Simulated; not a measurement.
# Ytterbium, hcp: HSE06 after PBE

Aim: see what exact exchange does to the levels, and what it costs. Spin polarisation is left out. The geometry was relaxed under PBE beforehand and is kept. Exact exchange is dear, so the k-mesh is coarse, and PBE is run on the same mesh for comparison.

Computed with the unnamed code (DFT, plane waves (420 eV) with PBE-made PAW files, scalar-relativistic; functionals as named at each step, unless a step says otherwise).

## Step 1: The structure to begin with

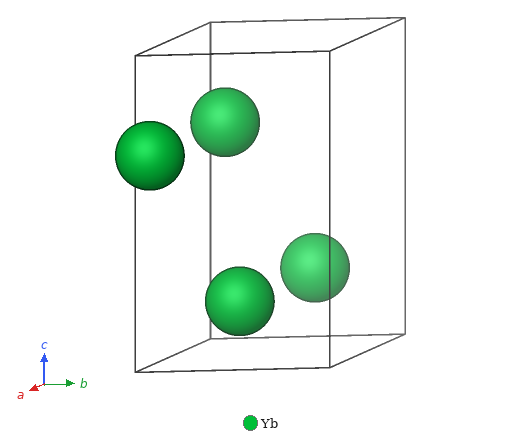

The structure, seen slightly off an axis (ytterbium green). 2×1×1 cells are drawn. Any atoms on the faces are drawn again on the opposite ones.

Structure file:

```
Yb
1.0
     3.68390    0.00000    0.00000
    -1.84195    3.19035    0.00000
     0.00000    0.00000    6.04647
Yb
2
Direct
  0.33333 0.66667 0.25000
  0.66667 0.33333 0.75000
```

## Step 2: PBE, coarse mesh

The run with PBE.

Contents of input.yaml:

```yaml
crystal:
  lattice:
    - [3.6839024807, 0.0, 0.0]
    - [-1.8419512403, 3.1903531334, 0.0]
    - [0.0, 0.0, 6.0464736222]
  atoms:
    - { symbol: Yb, position: [0.3333333333, 0.6666666667, 0.25] }
    - { symbol: Yb, position: [0.6666666667, 0.3333333333, 0.75] }
hamiltonian:
  xc: pbe
  pseudopotentials:
    kind: paw
    paw:
      Yb: "pseudopotentials/Yb.paw"
basis:
  ecutwfc: 420
  fft_grid_basis: typed
kpoints:
  mp_grid: { grid: [5, 5, 3], shift: [0, 0, 0] }
magnetization:
  spin_polarized: false
scf:
  occupations: { method: fermi_dirac, width: 0.1 }
```

Launch:

```
$ dft run input.yaml --threads 4 --pin off --max-ram 8192MiB --backend cpu --events-out ev --progress --plain --runs-dir out
```

The log of the run:

```text
Warning: RAYON_NUM_THREADS=4 ignored (pool sized by the plan → 4); use --threads N
band count auto-derived: 30 (N_el = 48.0; filled up to band 24; 29 by the electrons, moments and atoms)
Engine: dft, aarch64-unknown-linux-gnu
Pseudopotentials: kind: paw
Pseudopotential: Yb, paw, valence charge 24, recommended cutoff 420 eV (normal), <dir>
Functional definition: PBE
  parameter kappa = 0.804
  parameter beta = 0.06672455060314922
  exchange = pbe_x(kappa = kappa, mu = beta*pi^2/3)
  correlation = pbe_c(beta = beta)
Crystal: 2 atoms, lattice volume = 71.064 Å³
Basis set: ecut = 420 eV, 1389 PW (Γ)
Bands: 30, of which v1, the nominal top of the filled ones, is band 24 counted from 1 (23 counted from 0)
Symmetry: 24 space group operations
Space group: P63/mmc (ITA 194), of the structure as read, at distance tolerance 4.1e-5 Å
k-points: 10 of 75
Non-local potential: Yb, projectors of the file, l = 0: 3, l = 1: 2, l = 2: 2, l = 3: 3
PAW form: soft (Blöchl's): semilocal exchange-correlation on the pseudo side does not see the compensation charge
PAW one-centre angular grid: Yb, 590 points (default); XC on 64 Gauss nodes
Initial density: superposition of atomic densities (neutral atoms: chi_scale 0, normalization atom), corrected by the library's trained network
Initial wavefunctions: pseudopotential atomic-orbital guess
Functional: x = pbe(κ = 0.804, μ = 0.2195149727645171), c = pbe(β = 0.06672455060314922)
SCF iter   1: F=—  HF=-27590.141451 eV  |F-HF|=—  |Δ(HF+E_count)|=         —  Δρ=2.63e-3  dr2=5.00e-3  ethr=1.77e-3  ⟨swp⟩=5.3  Hψ=1153  notcnv=0
preconditioner: auto → Kerker (q_TF=auto, 2.556 Å⁻¹)  [metal: Δε(μ)=0.092 eV  Ē_g=9.130 eV  σ=0.100 eV  W_gap=0.22  n_scr=22 (ndim 8)  ℏωp=29.2 eV  f_vac=0.000  D(μ)=4.24/eV (n_scr^D=36)]
SCF iter   2: F=—  HF=-27590.129457 eV  |F-HF|=—  |Δ(HF+E_count)|=   1.20e-2  Δρ=1.70e-3  dr2=2.34e-3  ethr=1.04e-5  ⟨swp⟩=2.5  Hψ=639  notcnv=0
SCF iter   3: F=—  HF=-27590.127090 eV  |F-HF|=—  |Δ(HF+E_count)|=   2.37e-3  Δρ=5.45e-4  dr2=3.23e-4  ethr=4.88e-6  ⟨swp⟩=2.0  Hψ=481  notcnv=0
SCF iter   4: F=—  HF=-27590.127037 eV  |F-HF|=—  |Δ(HF+E_count)|=   5.29e-5  Δρ=2.63e-4  dr2=9.62e-5  ethr=6.73e-7  ⟨swp⟩=1.0  Hψ=300  notcnv=0
SCF iter   5: F=—  HF=-27590.127017 eV  |F-HF|=—  |Δ(HF+E_count)|=   2.06e-5  Δρ=6.36e-5  dr2=3.72e-6  ethr=2.00e-7  ⟨swp⟩=2.2  Hψ=438  notcnv=0
SCF iter   6: F=—  HF=-27590.127015 eV  |F-HF|=—  |Δ(HF+E_count)|=   1.94e-6  Δρ=2.26e-5  dr2=3.18e-7  ethr=7.74e-9  ⟨swp⟩=2.0  Hψ=536  notcnv=0
SCF iter   7: F=—  HF=-27590.127015 eV  |F-HF|=—  |Δ(HF+E_count)|=   8.22e-8  Δρ=8.98e-6  dr2=5.29e-8  ethr=2.08e-10  ⟨swp⟩=3.5  Hψ=859  notcnv=0
SCF iter   8: F=-27590.127015 eV  HF=-27590.127015 eV  |F-HF|=4.11e-8  |Δ(HF+E_count)|=   2.79e-8  Δρ=3.39e-6  dr2=6.86e-9  ethr=1.10e-10  ⟨swp⟩=3.0  Hψ=807  notcnv=0
SCF 1 converged in 8 iterations: F = -27590.127015 eV  dr2 = 6.86e-9
SCF converged after 8 iterations
Free energy (F): -27590.127015 eV
Harris-Foulkes:  -27590.127015 eV  (|F-HF|=4.11e-8)
Internal energy: -27589.946123 eV  (E = F + TS)
E sigma→0 (E₀):  -27590.036569 eV
Entropy (-TS):   -0.180892 eV (-90.446 meV/atom)
Fermi energy:    10.783389 eV
--- Per-component energies (eV) ---
  E_band       = 0.667819
  E_kinetic    = 708.617683
  E_local      = -12518.611143  (includes V_loc(G=0)·N_el)
  E_nonlocal   = 1097.493407
  E_hartree    = 5441.443191
  E_xc         = -326.267142
  E_vxc        = -406.199532  (∫ρ·V_xc dr)
  E_paw        = -14706.052964  (= ΣΔE_a)
  E_vpaw       = 236.470009  (= ΣTr[D̂ρ^β])
  E_aug_tail   = 0.000005  (compensation charges beyond the density's cutoff)
  E_ewald      = -7286.569160
  E_smearing   = -0.180892  (= −TS)
  E_closure    = -0.000000  (closes the sum)
  Σ components = -27590.127015   (vs F -27590.127015, Δ=0.00e0)
```

It took 0.54 s on 4 threads of Arm Neoverse V1, shared host; peak memory 0.31 GiB.

## Step 3: HSE06 on the coarse mesh

The run with HSE06.

input.yaml, as its differences from that of step 2:

```diff
@@ -9,3 +9,3 @@
 hamiltonian:
-  xc: pbe
+  xc: hse06
   pseudopotentials:
@@ -23 +23,6 @@
   occupations: { method: fermi_dirac, width: 0.1 }
+output:
+  write_density: true
+  write_potential: true
+  elf: true
+  volumetric_format: npy
```

Launch:

```
$ dft run input.yaml --threads 4 --pin off --max-ram 8192MiB --backend cpu --events-out ev --progress --plain --runs-dir out
```

The log of the run:

```text
Warning: RAYON_NUM_THREADS=4 ignored (pool sized by the plan → 4); use --threads N
band count auto-derived: 30 (N_el = 48.0; filled up to band 24; 29 by the electrons, moments and atoms)
[... 3 set-up lines as earlier in the session ...]
Functional definition: HSE06
  parameter a = 0.25
  parameter omega = 0.11/bohr
  exchange = pbe_x - a*pbe_x_sr(omega) + a*exact_x_sr(omega)
  correlation = pbe_c
Crystal: 2 atoms, lattice volume = 71.064 Å³
Basis set: ecut = 420 eV, 1389 PW (Γ)
Bands: 30, of which v1, the nominal top of the filled ones, is band 24 counted from 1 (23 counted from 0)
[... 2 set-up lines as earlier in the session ...]
k-points: 10 of 75
[... 2 set-up lines as earlier in the session ...]
PAW frozen core: Yb, regenerated for the run's functional, and the local potential with it (the file was generated under x = pbe(κ = 0.804, μ = 0.2195149727645171), c = pbe(β = 0.06672455060314922))
[... 3 set-up lines as earlier in the session ...]
Functional: x = pbe(κ = 0.804, μ = 0.2195149727645171), c = pbe(β = 0.06672455060314922), warm-up for x = pbe(κ = 0.804, μ = 0.2195149727645171) + 0.25 (exact − pbe) at short range (hse, ω = 0.20786987370883472 Å⁻¹), c = pbe(β = 0.06672455060314922); HSE06 as pw.x's `hse` composes it (authors' and Libxc's form: `xc: wpbeh`)
SCF iter   1: F=—  HF=-27590.148492 eV  |F-HF|=—  |Δ(HF+E_count)|=         —  Δρ=1.08e-2  dr2=6.70e-2  ethr=1.77e-3  ⟨swp⟩=5.8  Hψ=1264  notcnv=0
preconditioner: auto → Kerker (q_TF=auto, 2.556 Å⁻¹)  [metal: Δε(μ)=0.115 eV  Ē_g=9.198 eV  σ=0.100 eV  W_gap=0.28  n_scr=22 (ndim 8)  ℏωp=29.2 eV  f_vac=0.000  D(μ)=3.12/eV (n_scr^D=22)]
SCF iter   2: F=—  HF=-27590.134714 eV  |F-HF|=—  |Δ(HF+E_count)|=   1.38e-2  Δρ=4.24e-3  dr2=1.04e-2  ethr=1.40e-4  ⟨swp⟩=3.4  Hψ=614  notcnv=0
iter 3 solved again at ethr=5.27e-7 eV; its pass at ethr=2.17e-5 eV (dr2=2.53e-4 eV) is discarded
SCF iter   3: F=—  HF=-27590.132211 eV  |F-HF|=—  |Δ(HF+E_count)|=   2.50e-3  Δρ=5.99e-4  dr2=3.10e-4  ethr=5.27e-7  ⟨swp⟩=5.4  Hψ=1570  notcnv=0
eigensolver tolerance schedule calibrated: the retry pair's looser diagonalisation under-reported the residual by θ = 0.18 (0.11/decade); ethr = c·dr2/N_el runs at the constant in force after the calibration composes with the one it found (an armed cap, an earlier calibration), c = 7.6e-2
SCF iter   4: F=—  HF=-27590.132092 eV  |F-HF|=—  |Δ(HF+E_count)|=   1.19e-4  Δρ=8.45e-4  dr2=4.79e-4  ethr=4.92e-7  ⟨swp⟩=3.0  Hψ=707  notcnv=0
SCF iter   5: F=—  HF=-27590.132053 eV  |F-HF|=—  |Δ(HF+E_count)|=   3.88e-5  Δρ=2.04e-4  dr2=3.51e-5  ethr=4.92e-7  ⟨swp⟩=2.0  Hψ=556  notcnv=0
SCF iter   6: F=—  HF=-27590.132046 eV  |F-HF|=—  |Δ(HF+E_count)|=   7.23e-6  Δρ=2.65e-4  dr2=4.23e-5  ethr=5.57e-8  ⟨swp⟩=3.0  Hψ=691  notcnv=0
SCF iter   7: F=—  HF=-27590.132044 eV  |F-HF|=—  |Δ(HF+E_count)|=   1.74e-6  Δρ=1.86e-4  dr2=2.09e-5  ethr=5.57e-8  ⟨swp⟩=2.0  Hψ=556  notcnv=0
SCF iter   8: F=—  HF=-27590.132042 eV  |F-HF|=—  |Δ(HF+E_count)|=   2.50e-6  Δρ=3.93e-5  dr2=1.09e-6  ethr=3.32e-8  ⟨swp⟩=2.0  Hψ=556  notcnv=0
SCF iter   9: F=—  HF=-27590.132042 eV  |F-HF|=—  |Δ(HF+E_count)|=   6.08e-8  Δρ=5.82e-6  dr2=1.60e-8  ethr=1.73e-9  ⟨swp⟩=4.7  Hψ=822  notcnv=0
SCF iter  10: F=—  HF=-27590.132042 eV  |F-HF|=—  |Δ(HF+E_count)|=   3.77e-9  Δρ=5.39e-6  dr2=1.80e-8  ethr=2.54e-11  ⟨swp⟩=5.0  Hψ=947  notcnv=0
SCF iter  11: F=—  HF=-27590.132042 eV  |F-HF|=—  |Δ(HF+E_count)|=   1.23e-9  Δρ=1.18e-6  dr2=8.88e-10  ethr=2.54e-11  ⟨swp⟩=2.0  Hψ=556  notcnv=0
SCF iter  12: F=-27590.132042 eV  HF=-27590.132042 eV  |F-HF|=3.64e-12  |Δ(HF+E_count)|=  3.64e-11  Δρ=3.67e-7  dr2=4.81e-11  ethr=1.41e-12  ⟨swp⟩=4.0  Hψ=708  notcnv=0
SCF 1 converged in 12 iterations: F = -27590.132042 eV  dr2 = 4.81e-11
Initial density: handed on by an earlier stage of this run
Initial wavefunctions: those handed on with the density
Functional: x = pbe(κ = 0.804, μ = 0.2195149727645171) + 0.25 (exact − pbe) at short range (hse, ω = 0.20786987370883472 Å⁻¹), c = pbe(β = 0.06672455060314922); HSE06 as pw.x's `hse` composes it (authors' and Libxc's form: `xc: wpbeh`)
Exchange kernel: α = 0.2500, screened, ω = 0.2079 Å⁻¹, Wigner–Seitz truncation, v(0) = 1042.0713 eV·Å³, q-mesh 5×5×3, nearest image of the exchange supercell L = 18.14 Å, pair-density grid 18×18×30, without the augmentation charges, whose exchange is taken in its separable form by FFT convolution over the k-point mesh (sized by the pseudopotential files, 24×24×45 at the most), smooth part of the exact exchange by density-matrix convolution
Frozen-core exchange: fock
iter 1 solved again at ethr=2.04e-3 eV; its pass at ethr=1.00e-1 eV (dr2=1.28e0 eV) is discarded
SCF iter   1: F=—  HF=-27588.488632 eV  |F-HF|=—  |Δ(HF+E_count)|=         —  Δρ=5.73e-2  dr2=2.08e0  ethr=2.04e-3  ⟨swp⟩=4.0  Hψ=1384  notcnv=0
eigensolver tolerance schedule calibrated: the retry pair's looser diagonalisation under-reported the residual by θ = 0.32 (0.19/decade); ethr = c·dr2/N_el runs at the constant in force after the calibration composes with the one it found (an armed cap, an earlier calibration), c = 2.8e-2
preconditioner: auto → Kerker (q_TF=auto, 2.556 Å⁻¹)  [metal: Δε(μ)=0.087 eV  Ē_g=12.247 eV  σ=0.100 eV  W_gap=0.21  n_scr=22 (ndim 8)  ℏωp=29.2 eV  f_vac=0.000  D(μ)=1.46/eV (n_scr^D=2)]
SCF iter   2: F=—  HF=-27588.184934 eV  |F-HF|=—  |Δ(HF+E_count)|=   3.04e-1  Δρ=3.54e-2  dr2=7.27e-1  ethr=1.09e-3  ⟨swp⟩=4.9  Hψ=1080  notcnv=0
SCF iter   3: F=—  HF=-27587.610704 eV  |F-HF|=—  |Δ(HF+E_count)|=   5.74e-1  Δρ=1.79e-2  dr2=4.33e-1  ethr=3.11e-4  ⟨swp⟩=4.8  Hψ=1049  notcnv=0
SCF iter   4: F=—  HF=-27587.567483 eV  |F-HF|=—  |Δ(HF+E_count)|=   4.32e-2  Δρ=8.65e-3  dr2=3.20e-2  ethr=1.41e-4  ⟨swp⟩=4.3  Hψ=1022  notcnv=0
SCF iter   5: F=—  HF=-27587.540049 eV  |F-HF|=—  |Δ(HF+E_count)|=   2.74e-2  Δρ=7.44e-3  dr2=5.50e-2  ethr=1.37e-5  ⟨swp⟩=5.0  Hψ=1054  notcnv=0
SCF iter   6: F=—  HF=-27587.532896 eV  |F-HF|=—  |Δ(HF+E_count)|=   7.15e-3  Δρ=6.39e-3  dr2=3.84e-2  ethr=1.37e-5  ⟨swp⟩=2.5  Hψ=564  notcnv=0
SCF iter   7: F=—  HF=-27587.524499 eV  |F-HF|=—  |Δ(HF+E_count)|=   8.40e-3  Δρ=9.37e-4  dr2=1.22e-2  ethr=1.37e-5  ⟨swp⟩=4.3  Hψ=944  notcnv=0
SCF iter   8: F=—  HF=-27587.592303 eV  |F-HF|=—  |Δ(HF+E_count)|=   6.78e-2  Δρ=3.79e-3  dr2=8.63e-3  ethr=4.56e-7  ⟨swp⟩=6.0  Hψ=1302  notcnv=0
SCF iter   9: F=—  HF=-27587.589402 eV  |F-HF|=—  |Δ(HF+E_count)|=   2.90e-3  Δρ=6.30e-4  dr2=4.92e-4  ethr=4.56e-7  ⟨swp⟩=5.0  Hψ=1115  notcnv=0
SCF iter  10: F=—  HF=-27587.590593 eV  |F-HF|=—  |Δ(HF+E_count)|=   1.19e-3  Δρ=3.82e-4  dr2=1.21e-4  ethr=1.46e-7  ⟨swp⟩=4.9  Hψ=1069  notcnv=0
SCF iter  11: F=-27587.590549 eV  HF=-27587.590562 eV  |F-HF|=1.27e-5  |Δ(HF+E_count)|=   3.15e-5  Δρ=1.15e-4  dr2=4.00e-5  ethr=5.30e-8  ⟨swp⟩=4.1  Hψ=967  notcnv=0
SCF 2 stopped early in 11 iterations: F = -27587.590549 eV  dr2 = 4.00e-5
hybrid outer 1: dexx = +7.176e-2 eV, tail = 8.06e-4 eV
Exchange kernel: α = 0.2500, screened, ω = 0.2079 Å⁻¹, Wigner–Seitz truncation, v(0) = 1042.0713 eV·Å³, q-mesh 5×5×3, nearest image of the exchange supercell L = 18.14 Å, pair-density grid 18×18×30, without the augmentation charges, whose exchange is taken in its separable form by FFT convolution over the k-point mesh (sized by the pseudopotential files, 24×24×45 at the most), smooth part of the exact exchange by density-matrix convolution
Frozen-core exchange: fock
SCF iter   1: F=—  HF=-27587.586794 eV  |F-HF|=—  |Δ(HF+E_count)|=         —  Δρ=4.12e-4  dr2=6.34e-5  ethr=8.40e-6  ⟨swp⟩=3.7  Hψ=676  notcnv=0
preconditioner: auto → Kerker (q_TF=auto, 2.556 Å⁻¹)  [metal: Δε(μ)=0.159 eV  Ē_g=10.753 eV  σ=0.100 eV  W_gap=0.33  n_scr=22 (ndim 8)  ℏωp=29.2 eV  f_vac=0.000  D(μ)=1.48/eV (n_scr^D=2)]
iter 2 solved again at ethr=3.14e-9 eV; its pass at ethr=1.16e-7 eV (dr2=1.51e-6 eV) is discarded
SCF iter   2: F=—  HF=-27587.586781 eV  |F-HF|=—  |Δ(HF+E_count)|=   1.34e-5  Δρ=8.98e-5  dr2=3.34e-6  ethr=3.14e-9  ⟨swp⟩=4.0  Hψ=1546  notcnv=0  defer=3
SCF iter   3: F=—  HF=-27587.586796 eV  |F-HF|=—  |Δ(HF+E_count)|=   1.50e-5  Δρ=4.12e-5  dr2=9.50e-7  ethr=3.14e-9  ⟨swp⟩=4.9  Hψ=1002  notcnv=0
SCF iter   4: F=—  HF=-27587.586796 eV  |F-HF|=—  |Δ(HF+E_count)|=   2.77e-8  Δρ=1.13e-5  dr2=1.79e-7  ethr=1.81e-9  ⟨swp⟩=2.7  Hψ=567  notcnv=0
SCF iter   5: F=-27587.586797 eV  HF=-27587.586797 eV  |F-HF|=5.52e-8  |Δ(HF+E_count)|=   8.00e-7  Δρ=1.16e-5  dr2=7.31e-8  ethr=1.32e-10  ⟨swp⟩=5.2  Hψ=1096  notcnv=0
SCF 3 converged in 5 iterations: F = -27587.586797 eV  dr2 = 7.31e-8
hybrid outer 2: dexx = +1.561e-5 eV, tail = 3.86e-6 eV, Δε = 2.55e-2 eV (about 2.45e-3 eV left of the loop's levels)
Exchange kernel: α = 0.2500, screened, ω = 0.2079 Å⁻¹, Wigner–Seitz truncation, v(0) = 1042.0713 eV·Å³, q-mesh 5×5×3, nearest image of the exchange supercell L = 18.14 Å, pair-density grid 18×18×30, without the augmentation charges, whose exchange is taken in its separable form by FFT convolution over the k-point mesh (sized by the pseudopotential files, 24×24×45 at the most), smooth part of the exact exchange by density-matrix convolution
Frozen-core exchange: fock
SCF iter   1: F=—  HF=-27587.586795 eV  |F-HF|=—  |Δ(HF+E_count)|=         —  Δρ=1.69e-5  dr2=7.69e-8  ethr=4.03e-8  ⟨swp⟩=5.0  Hψ=631  notcnv=0
preconditioner: auto → Kerker (q_TF=auto, 2.556 Å⁻¹)  [metal: Δε(μ)=0.159 eV  Ē_g=10.760 eV  σ=0.100 eV  W_gap=0.33  n_scr=22 (ndim 8)  ℏωp=29.2 eV  f_vac=0.000  D(μ)=1.48/eV (n_scr^D=2)]
SCF iter   2: F=-27587.586795 eV  HF=-27587.586795 eV  |F-HF|=7.20e-9  |Δ(HF+E_count)|=   5.88e-9  Δρ=7.60e-6  dr2=2.32e-8  ethr=1.45e-10  ⟨swp⟩=4.6  Hψ=918  notcnv=0
SCF 4 converged in 2 iterations: F = -27587.586795 eV  dr2 = 2.32e-8
hybrid outer 3: dexx = +4.651e-8 eV, tail = 5.85e-8 eV, Δε = 5.53e-4 eV (about 1.92e-4 eV left of the loop's levels)
hybrid SCF converged: 3 outer / 18 inner (+12 warm-up), last move |dexx| = 4.65e-8 eV, tail = 5.85e-8 eV
Stability not checked: this state was not tested for a lower state beside it, because the functional holds exact exchange (a hybrid, or Hartree-Fock), whose exchange loop this test does not read (fock_operator; see scf.lower_state_search)
Free energy (F): -27587.586795 eV
Frozen-core exchange: fock
Harris-Foulkes:  -27587.586795 eV  (|F-HF|=7.20e-9)
Internal energy: -27587.539139 eV  (E = F + TS)
E sigma→0 (E₀):  -27587.562967 eV
Entropy (-TS):   -0.047656 eV (-23.828 meV/atom)
Fermi energy:    10.861658 eV
--- Per-component energies (eV) ---
  E_band       = -51.016637
  E_kinetic    = 694.041794
  E_local      = -12596.828290  (includes V_loc(G=0)·N_el)
  E_nonlocal   = 1111.747527
  E_hartree    = 5515.107703
  E_xc         = -256.779794
  E_vxc        = -316.596072  (∫ρ·V_xc dr)
  E_exx        = -194.388449  (= α·E_x^exact, valence–valence)
  E_paw        = -14577.401197  (= ΣΔE_a)
  E_vpaw       = 415.169796  (= ΣTr[D̂ρ^β])
  E_aug_tail   = 0.000005  (compensation charges beyond the density's cutoff)
  E_ewald      = -7286.569160
  E_core_change = 3.530722  (= ΣΔE_core)
  E_smearing   = -0.047656  (= −TS)
  E_closure    = -0.000000  (closes the sum)
  Σ components = -27587.586795   (vs F -27587.586795, Δ=0.00e0)
--- Band table (eV; the first three rows and the last of 10) ---
  k-point 0: bands = ["-42.9200", "-42.8984", "-14.4169", "-14.0393", "-14.0393", "-13.9912", "-13.9847", "-13.9847", "4.8638", "8.8696", "9.0432", "9.0572", "9.1027", "9.1027", "9.1052", "9.1052", "9.1287", "9.1289", "9.1300", "9.1300", "9.1606", "9.1606", "9.1843", "9.1893", "11.1423", "14.5017", "14.5062"]
  k-point 1: bands = ["-42.9146", "-42.9038", "-14.3155", "-14.1028", "-14.0257", "-14.0257", "-13.9984", "-13.9984", "5.5981", "7.4536", "9.0264", "9.0354", "9.0780", "9.0780", "9.0933", "9.0945", "9.0945", "9.1295", "9.1537", "9.1537", "9.1792", "9.1792", "9.1856", "9.1880", "12.1649", "13.6732", "14.4097"]
  k-point 2: bands = ["-42.9129", "-42.8951", "-14.3634", "-14.1554", "-14.1045", "-14.0736", "-14.0106", "-14.0035", "5.7984", "9.0266", "9.0569", "9.0710", "9.0850", "9.0852", "9.0951", "9.1234", "9.1313", "9.1332", "9.1371", "9.1438", "9.1459", "9.1675", "9.1780", "9.9764", "10.9757", "12.9398", "14.0175"]
  k-point 9: bands = ["-42.8942", "-42.8920", "-14.3622", "-14.3317", "-14.2105", "-14.1574", "-14.1001", "-14.0662", "9.0338", "9.0395", "9.0591", "9.0665", "9.0860", "9.0935", "9.1030", "9.1078", "9.1254", "9.1458", "9.1512", "9.1580", "9.1917", "9.1930", "9.9761", "10.2457", "11.2831", "11.6682", "12.1918"]
  guard bands above this table: 3 of the run's 30 bands. The solve was not asked for them (output.publish_guard_bands: true or output.eigenvalues: true publishes all)
```

It took 10 s on 4 threads of Arm Neoverse V1, shared host; peak memory 1.1 GiB.

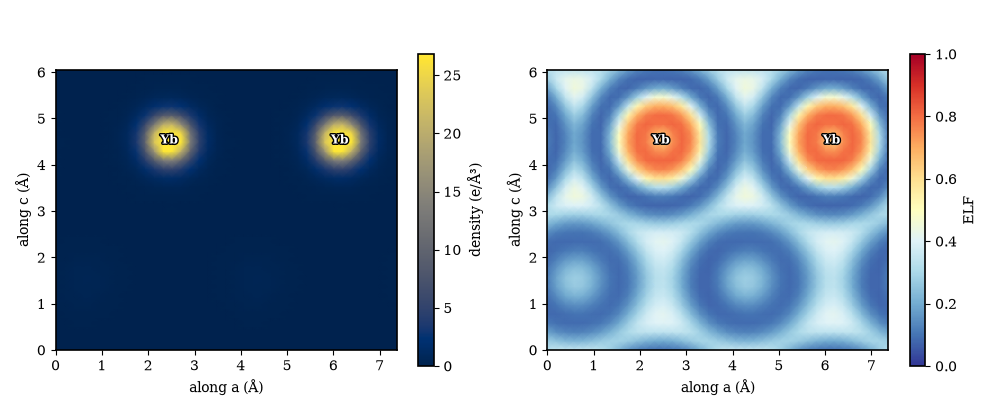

Density (left) and ELF (right) in a lattice plane of the grid's cell (edges 3.68 and 6.05 Å, at 0.333 of the third edge), which holds Yb. Only atoms in the plane are labelled; the density scale stops at 26.82 e/Å³. Both are smooth fields of the valence electrons: close to the nuclei they are not physical.

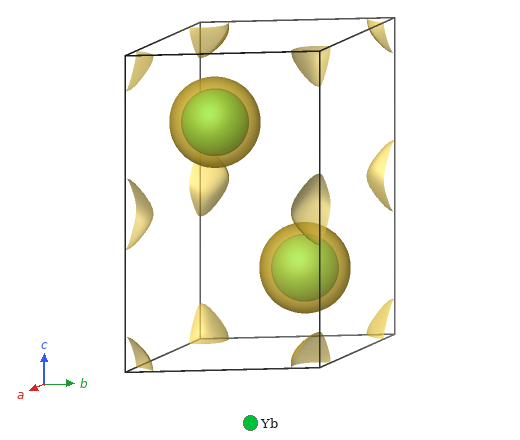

Surface of ELF = 0.57, drawn in one cell.

Maxima of ELF outside the ion cores: 0.63 between the atoms, 2.6 Å from Yb.

## Step 4: Side by side

| functional | gap on the mesh | Fermi energy (eV) | SCF cycles | exchange loops | CPU time |
| --- | --- | --- | --- | --- | --- |
| PBE | none (levels filled in part) | 10.783 | 8 | - | 1.6 s |
| HSE06 | none (levels filled in part) | 10.862 | 30 | 3 | 31 s |

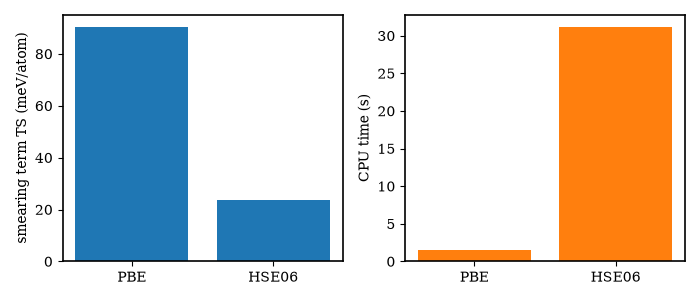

Smearing term and CPU time by functional.

## Step 5: Results

| quantity | value |
| --- | --- |
| PBE: gap | none (levels filled in part) |
| HSE06: gap | none (levels filled in part) |
| HSE06: SCF cycles, exchange loops | 30, 3 |
| HSE06: CPU time over that of PBE | 20 |

**Reading.** Neither PBE nor HSE06 shows a clean gap on this mesh. The hybrid took 20 times as much CPU time as PBE on the same settings. HSE06 needed 3 outer loops of the exchange operator. Absolute energies differ from functional to functional, by eV per atom at times, and say nothing by themselves.
